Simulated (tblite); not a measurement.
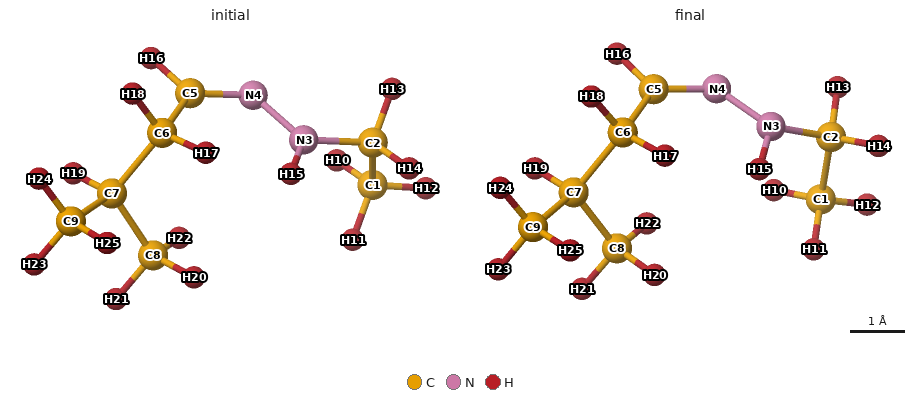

The structure of C7H16N2 before (left) and after (right) a relaxation, at one scale.

A ball-and-stick model, seen at a tilt.

The calculation used tblite, GFN2-xTB geometry optimisation, gas phase. 

> Describe what moved and what it gained.

The largest move after the best rigid fit is that of H10, 0.79 Å. Largest moves by element: H 0.79 Å, C 0.42 Å, N 0.34 Å. Among the contacts that change: N4–C5 1.291 → 1.266 Å, N3–N4 1.362 → 1.340 Å, C5–H16 1.099 → 1.082 Å, C2–N3 1.426 → 1.443 Å. Among the angles between lasting bonds that change: C2–N3–H15 120.4° → 114.7°, N3–N4–C5 119.7° → 123.9°, C2–N3–N4 119.3° → 115.3°. The energy falls by 0.186 eV in 130 geometry steps. The run took 1.1 s on 1 thread of Arm Neoverse V1, on a shared host.
